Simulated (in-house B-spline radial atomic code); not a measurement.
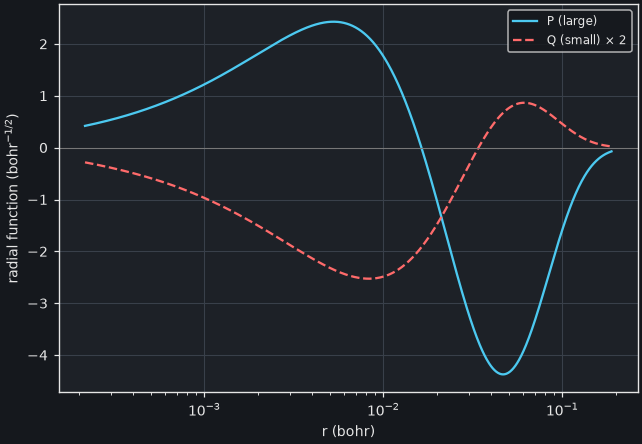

System: the Np⁸⁸⁺ ion, configuration [He] 2s2 2p1 (open shells shared over both j by 2j + 1). Computed with an in-house B-spline radial code: Dirac-Hartree-Fock, average of configuration, Fermi nucleus, basis-set limit.

The plot shows the large and small radial components of one occupied spinor.

**Which spinor (n, l, j) is it?**

It is 2s1/2. The spinor has κ = −1: the large component has l = 0 and 1 radial node (r = 0.0163 bohr), the small one has l = 1. The small component carries 3.3 % of the norm; ⟨r⟩ = 0.0538 bohr and the eigenvalue is −32.91 keV. The nodes of P give n − l − 1 and its extent picks the shell; Q has as many nodes as P for κ < 0 and one more for κ > 0.

A run of the calculation behind this took 0.31 s of wall time on one thread (processor not recorded).
